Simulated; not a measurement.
System: a (110) slab cut from LaC₂ (I4/mmm), ended by LaC₂ planes, 12 atoms in the cell.

```
La C
1.0
     4.31461    0.00000    0.00000
     0.69697    4.25794    0.00000
     0.00000    0.00000   23.38088
La C
4 8
Direct
  0.50000 0.50000 0.32609
  0.00000 0.00000 0.44138
  0.50000 0.50000 0.55862
  0.00000 0.00000 0.67391
  0.09800 0.09800 0.31907
  0.90200 0.90200 0.31907
  0.59900 0.59900 0.43950
  0.40100 0.40100 0.43950
  0.09900 0.09900 0.56050
  0.90100 0.90100 0.56050
  0.59800 0.59800 0.68093
  0.40200 0.40200 0.68093
```

Method: DFT PBE, spin-orbit coupling, plane waves, PAW, 8×8×1 k mesh, 420 eV cutoff, Gaussian smearing of 0.1 eV.

What will the band structure look like? The path is X–Γ–Y–S–Γ.

A metal: 8 spinor bands cross the Fermi level along this path (the two partners of a degenerate pair count as two). Bands cross the Fermi level on every line of the path. At Y the nearest levels lie 2.31 eV below and 0.39 eV above the Fermi level.

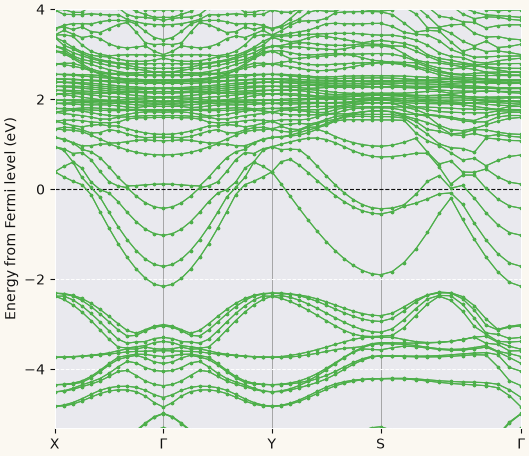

Band structure. Energies are counted from the Fermi level.

Timing: the PBE single point with spin-orbit coupling behind this (12 atoms in its input) needed 26 min of wall time on 2 threads of Arm Neoverse V2, with a peak memory of 4.5 GiB. The host was shared, and the program was a development build.
